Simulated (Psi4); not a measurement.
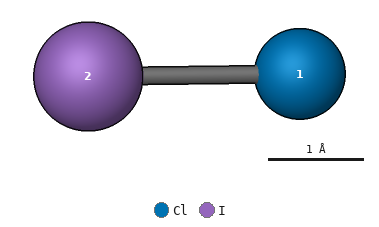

The structure as given in the input (ball-and-stick view, seen at a tilt; atoms are numbered from 1 in the order of the input). Bond lengths as drawn: Cl–I 2.31 Å.

## ICl: polarizability calculation

System: ICl (iodine monochloride).
Method: PBE/def2-SVP, RKS, core potentials def2 (Psi4 1.11).

The geometry comes from this level: GFN2-xTB.

**The program's output**
```
Psi4 1.11 release

   => Loading Basis Set <=

    Name: DEF2-SVP
    Role: ORBITAL
    Keyword: BASIS

    !!!  WARNING: ECP capability is in beta. Please check occupations closely.  !!!

         ---------------------------------------------------------
                                   SCF
                              RKS Reference
                        1 Threads,   1525 MiB Core
         ---------------------------------------------------------

  ==> Geometry <==

    Molecular point group: c1
    Full point group: C_inf_v

    Geometry (in Bohr), charge = 0, multiplicity = 1:

       Center              X                  Y                   Z               Mass
    ------------   -----------------  -----------------  -----------------  -----------------
         CL           0.000000000000     0.000000000000    -3.417100338484    34.968852682000
         I            0.000000000000     0.000000000000     0.941590761516   126.904471900000

  Running in c1 symmetry.

  Rotational constants: A = ************  B =      0.11558  C =      0.11558 [cm^-1]
  Rotational constants: A = ************  B =   3465.13155  C =   3465.13155 [MHz]
  Nuclear repulsion =   97.506336248512781

  Charge       = 0
  Multiplicity = 1
  Electrons    = 42
  Nalpha       = 21
  Nbeta        = 21

  ==> Algorithm <==

  SCF Algorithm Type is PK.
  DIIS enabled.
  MOM disabled.
  Fractional occupation disabled.
  Guess Type is SAD.
  Energy threshold   = 1.00e-06
  Density threshold  = 1.00e-06
  Integral threshold = 1.00e-12

  ==> Primary Basis <==

  Basis Set: DEF2-SVP
    Blend: DEF2-SVP
    Number of shells: 18
    Number of basis functions: 44
    Number of Cartesian functions: 47
    Spherical Harmonics?: true
    Max angular momentum: 2

  Core potential: DEF2-SVP
    Number of shells: 4
    Number of ECP primitives: 29
    Number of ECP core electrons: 28
    Max angular momentum: 3

  ==> DFT Potential <==

   => LibXC <=

    Version 7.1.2

   => Composite Functional: PBE <=

    PBE GGA Exchange-Correlation Functional

    Deriv               =              1
    GGA                 =           TRUE
    Meta                =          FALSE

    Exchange Hybrid     =          FALSE
    MP2 Hybrid          =          FALSE

   => Exchange Functionals <=

    1.0000     XC_GGA_X_PBE

   => Correlation Functionals <=

    1.0000     XC_GGA_C_PBE

   => LibXC Density Thresholds  <==

    XC_GGA_C_PBE:  1.00E-12
    XC_GGA_X_PBE:  1.00E-15

   => Molecular Quadrature <=

    Radial Scheme          =       TREUTLER
    Pruning Scheme         =           NONE
    Nuclear Scheme         =       TREUTLER

    Blocking Scheme        =         OCTREE
    BS radius alpha        =              1
    Pruning alpha          =              1
    Radial Points          =             99
    Spherical Points       =            590
    Total Points           =         102408
    Total Blocks           =            839
    Max Points             =            256
    Max Functions          =             44
    Weights Tolerance      =       1.00E-15

  ==> Integral Setup <==

  Using in-core PK algorithm.
   Calculation information:
      Number of atoms:                   2
      Number of AO shells:              18
      Number of primitives:             41
      Number of atomic orbitals:        47
      Number of basis functions:        44

      Integral cutoff                 1.00e-12
      Number of threads:                 1

  Performing in-core PK
  Using 981090 doubles for integral storage.
  We computed 14193 shell quartets total.
  Whereas there are 14706 unique shell quartets.

  ==> DiskJK: Disk-Based J/K Matrices <==

    J tasked:                  Yes
    K tasked:                   No
    wK tasked:                  No
    Memory [MiB]:             1034
    Schwarz Cutoff:          1E-12

  Cached 100.0% of DFT collocation blocks in 0.107 [GiB].

  Minimum eigenvalue in the overlap matrix is 3.6106592434E-02.
  Reciprocal condition number of the overlap matrix is 1.1629582955E-02.
    Using symmetric orthogonalization.

  ==> Pre-Iterations <==

  SCF Guess: Superposition of Atomic Densities via on-the-fly atomic UHF (no occupation information).

   -------------------------
    Irrep   Nso     Nmo
   -------------------------
     A         44      44
   -------------------------
    Total      44      44
   -------------------------

  ==> Iterations <==

                        Total Energy        Delta E     RMS |[F,P]|

   @RKS iter SAD:  -754.89494488252012   -7.54895e+02   0.00000e+00
   @RKS iter   1:  -757.36761506157723   -2.47267e+00   1.18379e-02 ADIIS/DIIS
   @RKS iter   2:  -757.24540003846573    1.22215e-01   1.55804e-02 ADIIS/DIIS
   @RKS iter   3:  -757.53387772571239   -2.88478e-01   2.64541e-03 ADIIS/DIIS
   @RKS iter   4:  -757.53932533985324   -5.44761e-03   1.26096e-03 ADIIS/DIIS
   @RKS iter   5:  -757.54154040006256   -2.21506e-03   2.17765e-04 ADIIS/DIIS
   @RKS iter   6:  -757.54160129080674   -6.08907e-05   3.80141e-05 DIIS
   @RKS iter   7:  -757.54160347396817   -2.18316e-06   1.65843e-06 DIIS
   @RKS iter   8:  -757.54160347846152   -4.49336e-09   3.42207e-07 DIIS
  Energy and wave function converged.

  ==> Post-Iterations <==

   Electrons on quadrature grid:
      Ntotal   =   42.0000005044 ; deviation = 5.044e-07

    Orbital Energies [Eh]
    ---------------------

    Doubly Occupied:

       1A   -100.660782     2A     -9.195958     3A     -7.029928
       4A     -7.014384     5A     -7.014384     6A     -6.648174
       7A     -4.725166     8A     -4.700504     9A     -4.700504
      10A     -1.860918    11A     -1.853545    12A     -1.853545
      13A     -1.833662    14A     -1.833662    15A     -0.783139
      16A     -0.636373    17A     -0.389430    18A     -0.319355
      19A     -0.319355    20A     -0.235305    21A     -0.235305

    Virtual:

      22A     -0.153300    23A      0.206583    24A      0.275204
      25A      0.316808    26A      0.316808    27A      0.355475
      28A      0.355475    29A      0.362737    30A      0.362738
      31A      0.431286    32A      0.550442    33A      0.706746
      34A      0.706747    35A      0.715783    36A      0.715783
      37A      0.771247    38A      0.873206    39A      0.873206
      40A      1.178875    41A     18.369579    42A     18.369579
      43A     18.515068    44A     55.582538

    Final Occupation by Irrep:
              A
    DOCC [    21 ]
    NA   [    21 ]
    NB   [    21 ]

  @RKS Final Energy:  -757.54160347846152

   => Energetics <=

    Nuclear Repulsion Energy =             97.5063362485127811
    One-Electron Energy =               -1347.1017433138190427
    Two-Electron Energy =                 542.3290041501853693
    DFT Exchange-Correlation Energy =     -50.2752005633406540
    Empirical Dispersion Energy =           0.0000000000000000
    VV10 Nonlocal Energy =                  0.0000000000000000
    Total Energy =                       -757.5416034784615249

Computation Completed

Properties will be evaluated at   0.000000,   0.000000,   0.000000 [a0]

Properties computed using the PBE density matrix

 Multipole Moments:

 ------------------------------------------------------------------------------------
     Multipole            Electronic (a.u.)      Nuclear  (a.u.)        Total (a.u.)
 ------------------------------------------------------------------------------------

 L = 1.  Multiply by 2.5417464519 to convert [e a0] to [Debye]
 Dipole X            :         -0.0000004            0.0000000           -0.0000004
 Dipole Y            :         -0.0000002            0.0000000           -0.0000002
 Dipole Z            :         35.0182023          -34.5509367            0.4672656
 Magnitude           :                                                    0.4672656

 ------------------------------------------------------------------------------------

         ---------------------------------------------------------
                       CPSCF Linear Response Solver
         ---------------------------------------------------------

   ==> Requested Responses <==

    Dipole polarizabilities

   ==> Coupled-Perturbed RKS Solver <==

    Maxiter             =         100
    Convergence         =   1.000E-06
    Number of equations =           3
   -----------------------------------------------------
     Iter   Residual RMS      Max RMS  Remain  Time [s]
   -----------------------------------------------------
    Guess      3.149e+00    3.800e+00       3         0
        1      7.008e-01    1.151e+00       3         1
        2      1.356e-01    2.665e-01       3         1
        3      2.437e-02    4.609e-02       3         1
        4      7.079e-03    1.440e-02       3         2
        5      6.731e-04    1.815e-03       3         2
        6      3.698e-05    9.927e-05       3         2
        7      5.313e-06    1.527e-05       1         2
        8      5.110e-07    8.677e-07       0         3
   -----------------------------------------------------

    Solver has converged.

   ==> Response Properties <==

    => Dipole polarizabilities <=

              X          Y          Z
    ----- ---------- ---------- ----------
      X     21.24247    0.00000   -0.00000
      Y      0.00000   21.24247   -0.00000
      Z      0.00000    0.00000   47.41760

	total time  =          5 seconds =       0.08 minutes
```

**Standard output**
```
E = -757.541603478
```

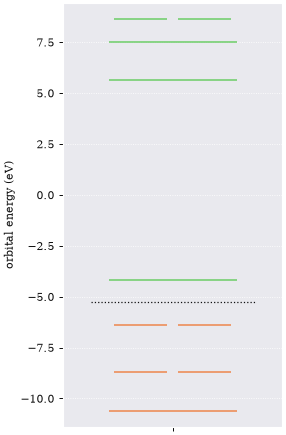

Orbital energies near the frontier; the dotted line parts filled from empty levels, and levels within 0.02 eV of each other stand side by side. Highest filled −6.40 eV, lowest empty −4.17 eV, 2.23 eV apart.

This output came from the following input.

**The input (calc.py)**
```python
import psi4

psi4.set_memory(1600000000)
psi4.set_num_threads(1)
psi4.set_output_file('cli.out', False)

geom = psi4.geometry("""
Cl     0.00000000     0.00000000     0.00000000
I      0.00000000     0.00000000     4.35869110
units au
symmetry c1
""")

psi4.set_options(dict(puream=True, scf_type='pk', dft_radial_points=99, dft_spherical_points=590))

e_tot = psi4.properties('pbe/def2-SVP', properties=['dipole_polarizabilities'], molecule=geom)
print('E =', round(e_tot, 9))
```

Launched with:
```bash
python calc.py
```

**Results in brief**

```csv
quantity,value
outcome,converged
total energy,−757.541603 hartree
basis functions,44
HOMO,−6.40 eV
LUMO,−4.17 eV
dipole moment,1.19 D
hardware,"1 thread of Intel Xeon (Sapphire Rapids), 16 GiB of memory available, shared host"
wall time,5.7 s
peak memory,0.32 GiB
```
